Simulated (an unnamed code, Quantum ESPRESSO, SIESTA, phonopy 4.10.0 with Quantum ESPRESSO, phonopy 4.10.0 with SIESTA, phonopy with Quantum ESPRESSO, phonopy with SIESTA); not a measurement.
# TlOs (Pm-3m): converging finite-displacement phonons

Aim: how the phonons of TlOs (Pm-3m) from displaced cells move with one setting.

Calculated with Quantum ESPRESSO 7.5; DFT LDA, plane waves, GBRV ultrasoft pseudopotentials (first level).

The structure was built from a prototype and need not be the compound's stable phase.

**1. Set-up**

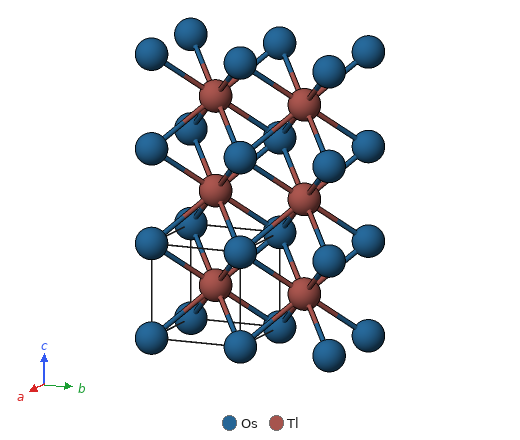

Start, viewed slightly off an axis; osmium blue, thallium brown. 1×2×3 cells are drawn. Some periodic images of atoms are drawn too.

**2. A probe with smearing**

A cheap run with smearing and empty bands tells whether the crystal has a gap, which sets the smearing width and the k meshes later on.

This step: DFT LDA, scalar-relativistic, plane waves, PAW; PAW set soft_1 (unnamed code).

input.yaml reads:

```yaml
crystal:
  lattice:
    - [3.44667466, 0.0, 0.0]
    - [0.0, 3.44667466, 0.0]
    - [0.0, 0.0, 3.44667466]
  atoms:
    - { symbol: Os, position: [0.0, 0.0, 0.0] }
    - { symbol: Tl, position: [0.5, 0.5, 0.5] }
kpoints:
  mp_grid: { grid: [6, 6, 6] }
hamiltonian:
  xc: lda
  pseudopotentials: { kind: paw, paw: { folder: soft_1 }, xc_functional: pbe }
scf:
  occupations: { method: gaussian, width: 0.1 }
output:
  forces: true
  stress: true
  eigenvalues: true
```

Launch:

```
> dft run input.yaml --threads 4 --pin off --max-ram 9216MiB --backend cpu --events-out ev --progress --plain --runs-dir out
```

Numbers of over 12 decimals in the logs are rounded to 6 here.

Output:

```text
Engine: dft, x86_64-unknown-linux-gnu
Pseudopotentials: kind: paw
Pseudopotential: Os, paw, valence charge 16, recommended cutoff 420 eV (normal), soft_1/Os.paw
Pseudopotential: Tl, paw, valence charge 13, recommended cutoff 420 eV (normal), soft_1/Tl.paw
Functional definition: SPW92
  exchange = slater_x
  correlation = pw_c
Crystal: 2 atoms, lattice volume = 40.945 Å³
Basis set: ecut = 420 eV, 799 PW (Γ)
Bands: 19, of which v1, the nominal top of the filled ones, is band 15 counted from 1 (14 counted from 0)
Symmetry: 48 space group operations
Space group: Pm-3m (ITA 221), of the structure as read, at distance tolerance 3.4e-5 Å
k-points: 20 of 216
Non-local potential: Os, projectors of the file, l = 0: 3, l = 1: 2, l = 2: 2, l = 3: 1
Non-local potential: Tl, projectors of the file, l = 0: 2, l = 1: 2, l = 2: 2, l = 3: 1
[...]
E_ewald      = -3215.799898
  E_core_change = 0.221382  (= ΣΔE_core)
  E_smearing   = -0.016338  (= −TS)
  E_closure    = 0.000000  (closes the sum)
  Σ components = -22264.769090   (vs F -22264.769090, Δ=0.00e0)
--- Forces (eV/Å), atoms counted from 1 ---
  atom   1  Os    -0.00000000     0.00000000     0.00000000
  atom   2  Tl     0.00000000    -0.00000000     0.00000000
  max |Σ_I F_I| component: 1.81e-29 eV/Å
--- Stress (GPa, compression-positive) ---
      -22.927643       0.000000       0.000000
        0.000000     -22.927643       0.000000
        0.000000       0.000000     -22.927643
  P = ⅓ Tr σ = -22.9276 GPa (-229.276 kbar)
--- Band table (eV; the first three rows and the last of 20) ---
  k-point 0: bands = [... 11 lower, 13.2962, 15.4432, 15.4432, 15.4432, 19.5077, 19.5077, 19.5077, 21.1210]
  k-point 1: bands = [... 11 lower, 13.2562, 14.9043, 14.9043, 15.3940, 17.0611, 20.5909, 20.5909, 23.1772]
  k-point 2: bands = [... 11 lower, 13.1742, 14.1629, 14.1629, 15.2958, 16.0053, 22.9549, 22.9549, 24.1131]
  k-point 19: bands = [... 11 lower, 11.8016, 12.7728, 16.1680, 16.1680, 18.8288, 19.9138, 19.9138, 19.9138]
[key lines of the parts left out:]
SCF converged after 7 iterations
Free energy (F): -22264.769090 eV
Fermi energy:    15.220244 eV
```

It took 0.49 s on 4 threads of Intel Xeon Platinum 8175M at 2.50GHz (Skylake/Cascade Lake), shared host; peak memory 0.35 GiB; 1.2 s of CPU time.

Numbers from this step:

```yaml
pressure: -22.93 GPa
volume_per_atom: 20.47 Å³
gap_on_the_k_mesh: 0 eV
```

No gap opens on this mesh, so smearing is kept; the start stands at -23 GPa.

**3. The level's own cell, Quantum ESPRESSO LDA**

A level has its own equilibrium cell, which is sought here; levels that aren't relaxed below take the first one's cell. Plane waves with GBRV ultrasoft potentials: the basis doesn't move with the atoms and converges with the cutoff.

This step: DFT LDA, plane waves, GBRV ultrasoft pseudopotentials (Quantum ESPRESSO 7.5).

relax.py reads:

```python
import os
import numpy as np
from ase.io import read, write
from ase.calculators.espresso import Espresso, EspressoProfile
from ase.constraints import FixSymmetry
from ase.optimize import BFGS
from ase.filters import FrechetCellFilter

def calculator(label):
    return Espresso(profile=EspressoProfile(command='mpirun -n 4 pw.x -nk 4', pseudo_dir=os.path.abspath('pseudo')), directory=label,
                    pseudopotentials={'Os': 'Os.upf', 'Tl': 'Tl.upf'}, kpts=(12, 12, 12),
                    input_data=dict(ecutwfc=54.0, ecutrho=324.0, occupations='smearing', smearing='fd', degauss=0.00735, conv_thr=1e-10,
                                    mixing_beta=0.7, electron_maxstep=200, tprnfor=True, tstress=True))

atoms = read('POSCAR')
atoms.set_constraint(FixSymmetry(atoms, symprec=1e-3))
atoms.calc = calculator('relax')
opt = BFGS(FrechetCellFilter(atoms), trajectory='relax.traj')
if not opt.run(fmax=0.002, steps=80):
    raise RuntimeError('relaxation not converged')
print('cell', atoms.cell.cellpar().round(4), 'volume per atom', round(atoms.get_volume() / len(atoms), 4))
```

POSCAR reads:

```
Os Tl
 1.0000000000000000
     3.4466746599999998    0.0000000000000000    0.0000000000000000
     0.0000000000000000    3.4466746599999998    0.0000000000000000
     0.0000000000000000    0.0000000000000000    3.4466746599999998
 Os  Tl 
   1   1
Direct
  0.0000000000000000  0.0000000000000000  0.0000000000000000
  0.5000000000000000  0.5000000000000000  0.5000000000000000
```

Launch:

```
> python relax.py
```

Output:

```text
[clock times left out]
Step          Energy          fmax
BFGS:    0    -4672.674257        2.916916
BFGS:    1    -4672.986395        2.131978
BFGS:    2    -4673.189130        1.168437
BFGS:    3    -4673.248635        0.221219
BFGS:    4    -4673.250026        0.017993
BFGS:    5    -4673.249963        0.000564
cell [ 3.2432  3.2432  3.2432 90.     90.     90.    ] volume per atom 17.0559
```

Step by step:

```tsv
step	energy less that of the first step (eV)	volume (Å³)
1	0.0000	40.95
2	-0.3121	38.46
3	-0.5149	32.46
4	-0.5744	34.47
5	-0.5758	34.14
6	-0.5757	34.11
```

```tsv
conventional cell, symmetrised	before	after	change
a (Å)	3.447	3.243	-5.9 %
b (Å)	3.447	3.243	-5.9 %
c (Å)	3.447	3.243	-5.9 %
volume (Å³/atom)	20.47	17.06	-16.7 %
```

The relaxed structure:

```
Os Tl
1.0
     3.24316    0.00000    0.00000
     0.00000    3.24316    0.00000
     0.00000    0.00000    3.24316
Os Tl
1 1
Direct
  0.00000 0.00000 0.00000
  0.50000 0.50000 0.50000
```

Numbers from this step:

| Quantity | Value |
| --- | --- |
| volume per atom | 17.06 Å³ |

The cutoff is raised for this step, since the stress converges more slowly than the forces and a low one would shrink the cell.

**4. Displaced cells, Quantum ESPRESSO LDA (own cell)**

At the zone centre all cells move alike, so single atoms of the unit cell are moved, by 0.02 Å along the few directions that symmetry leaves unlike. A plane-wave run of another program serves as the yardstick of the series.

forces.py reads:

```python
import os
import numpy as np
from ase.io import read, write
from ase.calculators.espresso import Espresso, EspressoProfile
from glob import glob

def calculator(label):
    return Espresso(profile=EspressoProfile(command='mpirun -n 4 pw.x -nk 4', pseudo_dir=os.path.abspath('pseudo')), directory=label,
                    pseudopotentials={'Os': 'Os.upf', 'Tl': 'Tl.upf'}, kpts=(12, 12, 12),
                    input_data=dict(ecutwfc=40.0, ecutrho=240.0, occupations='smearing', smearing='fd', degauss=0.00735, conv_thr=1e-10,
                                    mixing_beta=0.7, electron_maxstep=200, tprnfor=True, tstress=False))

forces = []
for name in sorted(glob('POSCAR-*')):
    atoms = read(name, format='vasp')
    atoms.calc = calculator(name.replace('POSCAR', 'disp'))
    forces.append(atoms.get_forces())
    print(name, 'energy', round(atoms.get_potential_energy(), 6), 'eV  largest force', round(float(abs(forces[-1]).max()), 5), 'eV/A', flush=True)
np.save('forces.npy', np.array(forces))
```

POSCAR reads:

```
Os Tl
 1.0000000000000000
     3.2431568999999989    0.0000000000000000    0.0000000000000000
     0.0000000000000000    3.2431568999999989    0.0000000000000000
     0.0000000000000000    0.0000000000000000    3.2431568999999989
 Os  Tl 
   1   1
Direct
  0.0000000000000000  0.0000000000000000  0.0000000000000000
  0.5000000000000000  0.5000000000000000  0.5000000000000000
```

displace.py reads:

```python
import phonopy
from phonopy.interface.calculator import read_crystal_structure, write_supercells_with_displacements

cell, info = read_crystal_structure('POSCAR', interface_mode='vasp')
ph = phonopy.Phonopy(cell, supercell_matrix=[1, 1, 1], primitive_matrix='P')
ph.generate_displacements(distance=0.02)
write_supercells_with_displacements('vasp', ph.supercell, ph.supercells_with_displacements)
ph.save('phonopy_disp.yaml')
print(len(ph.supercells_with_displacements), 'displaced supercells of', len(ph.supercell), 'atoms')
```

Launch:

```
> python displace.py
> python forces.py
```

Output:

```text
POSCAR-001 energy -4673.203149 eV  largest force 0.17109 eV/A
POSCAR-002 energy -4673.203267 eV  largest force 0.17108 eV/A
```

The largest force component is 0.17 eV/Å. The forces are taken at 40 Ry, well under the cutoff of the relaxation, so they carry a larger basis error.

**5. Force constants by phonopy, Quantum ESPRESSO LDA (own cell)**

Forces over shifts give the constants, symmetry fills in the rest, and the drift of the forces is removed so that the acoustic modes vanish at Γ.

phonons.py reads:

```python
import numpy as np
import phonopy

ph = phonopy.load('phonopy_disp.yaml', produce_fc=False, is_nac=False)
f = np.load('forces.npy')
ph.forces = f - f.mean(axis=1, keepdims=True)
ph.produce_force_constants()
ph.symmetrize_force_constants()
ph.run_qpoints([[0, 0, 0]])
print('THz', np.round(ph.qpoints.frequencies[0], 3))
ph.set_irreps([0, 0, 0], degeneracy_tolerance=0.05)
ph.show_irreps()
```

Launch:

```
> python phonons.py
```

Output:

```text
THz [-0.    -0.     0.     4.606  4.606  4.606]

-------------------------------
  Irreducible representations
-------------------------------
q-point: [0. 0. 0.]
Point group: m-3m
Point group at q-point: m-3m

Original rotation matrices:

     1         2         3         4         5         6
 --------  --------  --------  --------  --------  --------
  1  0  0  -1  0  0   0 -1  0   0  1  0  -1  0  0   1  0  0
  0  1  0   0 -1  0   1  0  0  -1  0  0   0 -1  0   0  1  0
  0  0  1   0  0 -1   0  0  1   0  0 -1   0  0  1   0  0 -1

     7         8         9        10        11        12
 --------  --------  --------  --------  --------  --------
  0  1  0   0 -1  0   1  0  0  -1  0  0   0 -1  0   0  1  0
 -1  0  0   1  0  0   0 -1  0   0  1  0  -1  0  0   1  0  0
  0  0  1   0  0 -1   0  0 -1   0  0  1   0  0 -1   0  0  1

    13        14        15        16        17        18
 --------  --------  --------  --------  --------  --------
 -1  0  0   1  0  0   0  1  0   0 -1  0   0  0  1   0  0 -1
  0  1  0   0 -1  0   1  0  0  -1  0  0   1  0  0  -1  0  0
  0  0 -1   0  0  1   0  0 -1   0  0  1   0  1  0   0 -1  0

    19        20        21        22        23        24
 --------  --------  --------  --------  --------  --------
  0  0  1   0  0 -1   0  0  1   0  0 -1   0  0  1   0  0 -1
  0 -1  0   0  1  0  -1  0  0   1  0  0   0  1  0   0 -1  0
  1  0  0  -1  0  0   0 -1  0   0  1  0  -1  0  0   1  0  0

    25        26        27        28        29        30
 --------  --------  --------  --------  --------  --------
  0  0 -1   0  0  1   0  0 -1   0  0  1   0  0 -1   0  0  1
  1  0  0  -1  0  0   0 -1  0   0  1  0  -1  0  0   1  0  0
  0 -1  0   0  1  0  -1  0  0   1  0  0   0  1  0   0 -1  0

    31        32        33        34        35        36
 --------  --------  --------  --------  --------  --------
  0  0 -1   0  0  1   0  1  0   0 -1  0   1  0  0  -1  0  0
[...]
37        38        39        40        41        42
 --------  --------  --------  --------  --------  --------
[...]
43        44        45        46        47        48
 --------  --------  --------  --------  --------  --------
[...]
Transformation matrix:

 1.000  0.000  0.000
 0.000  1.000  0.000
 0.000  0.000  1.000

Rotation matrices after transformation matrix:

     E         i        C4        S4       C4^2       sgh
 --------  --------  --------  --------  --------  --------
[...]
C4        S4       C4^2       sgh       C2        sgd
 --------  --------  --------  --------  --------  --------
[...]
C4^2       sgh       C2        sgd       C3        S6
 --------  --------  --------  --------  --------  --------
[...]
C2        sgd       C3        S6        C4        S4
 --------  --------  --------  --------  --------  --------
[...]
C3        S6        C2        sgd       C3        S6
 --------  --------  --------  --------  --------  --------
[...]
C4        S4        C3        S6        C4        S4
 --------  --------  --------  --------  --------  --------
[...]
0  1  0   0 -1  0   0  0  1   0  0 -1   0  0  1   0  0 -1
  1  0  0  -1  0  0   1  0  0  -1  0  0   0 -1  0   0  1  0

    C3        S6        C2        sgd       C3        S6
 --------  --------  --------  --------  --------  --------
  0 -1  0   0  1  0  -1  0  0   1  0  0   0 -1  0   0  1  0
  0  0  1   0  0 -1   0  0  1   0  0 -1   0  0 -1   0  0  1
 -1  0  0   1  0  0   0  1  0   0 -1  0   1  0  0  -1  0  0

    C2        sgd       C3        S6        C4        S4
 --------  --------  --------  --------  --------  --------
 -1  0  0   1  0  0   0  1  0   0 -1  0   1  0  0  -1  0  0
  0  0 -1   0  0  1   0  0 -1   0  0  1   0  0 -1   0  0  1
  0 -1  0   0  1  0  -1  0  0   1  0  0   0  1  0   0 -1  0

Character table:

  1 (  -0.000): T1u
    ( 3,   0.0) ( 3, 180.0) ( 1,   0.0) ( 1, 180.0) ( 1, 180.0) ( 1,   0.0)
    ( 1,   0.0) ( 1, 180.0) ( 1, 180.0) ( 1,   0.0) ( 1, 180.0) ( 1,   0.0)
    ( 1, 180.0) ( 1,   0.0) ( 1, 180.0) ( 1,   0.0) ( 0,   0.0) ( 0,   0.0)
    ( 1, 180.0) ( 1,   0.0) ( 0,   0.0) ( 0,   0.0) ( 1,   0.0) ( 1, 180.0)
    ( 0,   0.0) ( 0,   0.0) ( 1, 180.0) ( 1,   0.0) ( 0,   0.0) ( 0,   0.0)
    ( 1,   0.0) ( 1, 180.0) ( 0,   0.0) ( 0,   0.0) ( 1,   0.0) ( 1, 180.0)
    ( 0,   0.0) ( 0,   0.0) ( 1, 180.0) ( 1,   0.0) ( 0,   0.0) ( 0,   0.0)
    ( 1, 180.0) ( 1,   0.0) ( 0,   0.0) ( 0,   0.0) ( 1,   0.0) ( 1, 180.0)

  4 (   4.606): T1u
    ( 3,   0.0) ( 3, 180.0) ( 1,   0.0) ( 1, 180.0) ( 1, 180.0) ( 1,   0.0)
    ( 1,   0.0) ( 1, 180.0) ( 1, 180.0) ( 1,   0.0) ( 1, 180.0) ( 1,   0.0)
    ( 1, 180.0) ( 1,   0.0) ( 1, 180.0) ( 1,   0.0) ( 0,   0.0) ( 0,   0.0)
    ( 1, 180.0) ( 1,   0.0) ( 0,   0.0) ( 0,   0.0) ( 1,   0.0) ( 1, 180.0)
    ( 0,   0.0) ( 0,   0.0) ( 1, 180.0) ( 1,   0.0) ( 0,   0.0) ( 0,   0.0)
    ( 1,   0.0) ( 1, 180.0) ( 0,   0.0) ( 0,   0.0) ( 1,   0.0) ( 1, 180.0)
    ( 0,   0.0) ( 0,   0.0) ( 1, 180.0) ( 1,   0.0) ( 0,   0.0) ( 0,   0.0)
    ( 1, 180.0) ( 1,   0.0) ( 0,   0.0) ( 0,   0.0) ( 1,   0.0) ( 1, 180.0)
```

Worked out from the results:

```yaml
highest_optical_zone_centre_mode_no_lo_to_term: 153.7 cm⁻¹
lowest_optical_zone_centre_mode: 153.7 cm⁻¹
```

No LO-TO term; unit eigenvectors of the mass-weighted matrix. The modes at Γ (shares of kinetic energy by element, %):

```tsv
mode	frequency (cm⁻¹)	symmetry	Os %	Tl %
1	0.0	T1u	48	52
2	0.0	T1u	48	52
3	0.0	T1u	48	52
4	153.7	T1u	52	48
5	153.7	T1u	52	48
6	153.7	T1u	52	48
```

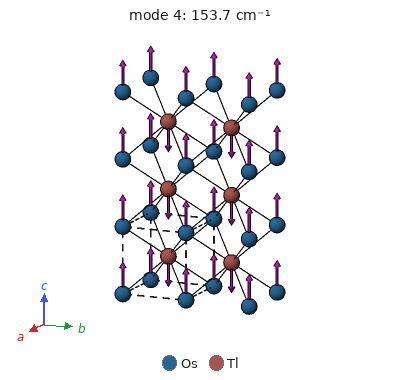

Displacement patterns of mode 4 at Γ; arrows are exaggerated. 1×2×3 cells are drawn. Some periodic images of atoms are drawn too.

The lowest optical mode at Γ lies at 154 cm⁻¹.

**6. Displaced cells, basis TZP**

Each added shell lets the density follow the moving atom better, at a higher cost. Strictly confined atomic orbitals (TZP) keep the basis small; forces then carry an error of the basis and a ripple from the real-space grid.

This step: DFT LDA, numerical atomic orbitals (TZP), PseudoDojo norm-conserving pseudopotentials converted to PSML (SIESTA 5.4.2).

forces.py reads:

```python
import os
import numpy as np
from ase.io import read, write
from ase.units import Rydberg
from ase.calculators.siesta import Siesta
from ase.calculators.siesta.parameters import Species
from glob import glob

def calculator(label):
    return Siesta(label='siesta', directory=label, command='mpirun -n 4 siesta < PREFIX.fdf > PREFIX.out', xc='PW92', basis_set='TZP',
                  energy_shift=0.005 * Rydberg, mesh_cutoff=800 * Rydberg, spin='non-polarized', pseudo_path=os.path.abspath('pseudo'), symlink_pseudos=True,
                  species=[Species(symbol=e, basis_set='TZP', pseudopotential=e + '.psml') for e in ['Os', 'Tl']],
                  fdf_arguments={'kgrid.MonkhorstPack': ['14 0 0 0.0', '0 14 0 0.0', '0 0 14 0.0'], 'SCF.DM.Tolerance': 1e-6, 'MaxSCFIterations': 200, 'SCF.MustConverge': True,
                                 'ElectronicTemperature': '0.1 eV', 'SCF.Mixer.Weight': 0.2, 'SCF.Mixer.History': 8, 'Diag.ParallelOverK': True,
                                 'Grid.CellSampling': ['0.5 0.5 0.0', '0.5 0.0 0.5', '0.0 0.5 0.5']})

forces = []
for name in sorted(glob('POSCAR-*')):
    atoms = read(name, format='vasp')
    atoms.calc = calculator(name.replace('POSCAR', 'disp'))
    forces.append(atoms.get_forces())
    print(name, 'energy', round(atoms.get_potential_energy(), 6), 'eV  largest force', round(float(abs(forces[-1]).max()), 5), 'eV/A', flush=True)
np.save('forces.npy', np.array(forces))
```

POSCAR is that of step 4.

displace.py is that of step 4.

Launch:

```
> python displace.py
> python forces.py
```

Output:

```text
POSCAR-001 energy -4403.61214 eV  largest force 0.19022 eV/A
POSCAR-002 energy -4403.612127 eV  largest force 0.18956 eV/A
```

The largest force component is 0.19 eV/Å.

**7. From forces to phonons, basis TZP**

phonons.py is that of step 5.

Launch:

```
> python phonons.py
```

Output:

```text
THz [-0.   -0.    0.    4.85  4.85  4.85]

-------------------------------
  Irreducible representations
-------------------------------
q-point: [0. 0. 0.]
Point group: m-3m
Point group at q-point: m-3m

Original rotation matrices:

     1         2         3         4         5         6
 --------  --------  --------  --------  --------  --------
  1  0  0  -1  0  0   0 -1  0   0  1  0  -1  0  0   1  0  0
  0  1  0   0 -1  0   1  0  0  -1  0  0   0 -1  0   0  1  0
  0  0  1   0  0 -1   0  0  1   0  0 -1   0  0  1   0  0 -1

     7         8         9        10        11        12
 --------  --------  --------  --------  --------  --------
[...]
13        14        15        16        17        18
 --------  --------  --------  --------  --------  --------
[...]
37        38        39        40        41        42
[...]
43        44        45        46        47        48
[...]
Transformation matrix:

 1.000  0.000  0.000
 0.000  1.000  0.000
 0.000  0.000  1.000

Rotation matrices after transformation matrix:

[...]
C4        S4       C4^2       sgh       C2        sgd
[...]
C4^2       sgh       C2        sgd       C3        S6
[...]
C2        sgd       C3        S6        C4        S4
[...]
C3        S6        C2        sgd       C3        S6
[...]
C4        S4        C3        S6        C4        S4
[...]
C3        S6        C2        sgd       C3        S6
 --------  --------  --------  --------  --------  --------
[...]
C2        sgd       C3        S6        C4        S4
 --------  --------  --------  --------  --------  --------
[...]
0  0 -1   0  0  1   0  0 -1   0  0  1   0  0 -1   0  0  1
  0 -1  0   0  1  0  -1  0  0   1  0  0   0  1  0   0 -1  0

Character table:

  1 (  -0.000): T1u
    ( 3,   0.0) ( 3, 180.0) ( 1,   0.0) ( 1, 180.0) ( 1, 180.0) ( 1,   0.0)
    ( 1,   0.0) ( 1, 180.0) ( 1, 180.0) ( 1,   0.0) ( 1, 180.0) ( 1,   0.0)
    ( 1, 180.0) ( 1,   0.0) ( 1, 180.0) ( 1,   0.0) ( 0,   0.0) ( 0,   0.0)
[...]
4 (   4.850): T1u
[...]
( 0,   0.0) ( 0,   0.0) ( 1, 180.0) ( 1,   0.0) ( 0,   0.0) ( 0,   0.0)
    ( 1, 180.0) ( 1,   0.0) ( 0,   0.0) ( 0,   0.0) ( 1,   0.0) ( 1, 180.0)
```

The highest optical mode goes from 154 cm⁻¹ in the first run to 162 cm⁻¹ in the same cell.

**8. The two compared: Quantum ESPRESSO LDA GBRV ultrasoft 40 (own cell) and SIESTA LDA TZP**

Both runs label their modes, so like is set beside like.

Worked out from the results:

| Item | Value |
| --- | --- |
| root-mean-square difference | 8.14 cm⁻¹ |
| largest difference | 8.14 cm⁻¹ |

Optical modes, paired by symmetry label. Frequencies side by side, by row:

```tsv
q (reciprocal lattice)	mode	Quantum ESPRESSO LDA GBRV ultrasoft 40 (own cell) (cm⁻¹)	SIESTA LDA TZP (cm⁻¹)
0 0 0	4	153.7	161.8
0 0 0	5	153.7	161.8
0 0 0	6	153.7	161.8
```

The largest difference on the solved modes is 8.1 cm⁻¹, 5.3 % of the first level's highest frequency, on a mode that goes from 154 to 162 cm⁻¹.

(Part 1 of 3 ends here.)

[Host names and launcher messages were left out of these logs when they were recorded.]

[Logs are printed without paths, hosts, clocks, repeated set-up lines and the standing remarks that a program may print on its own settings, such as how far it seeks lower states.]

[Hosts, paths, dates, database ids (printed as entryN), source tags and the programs' standing remarks are cut or masked in the printed files.]
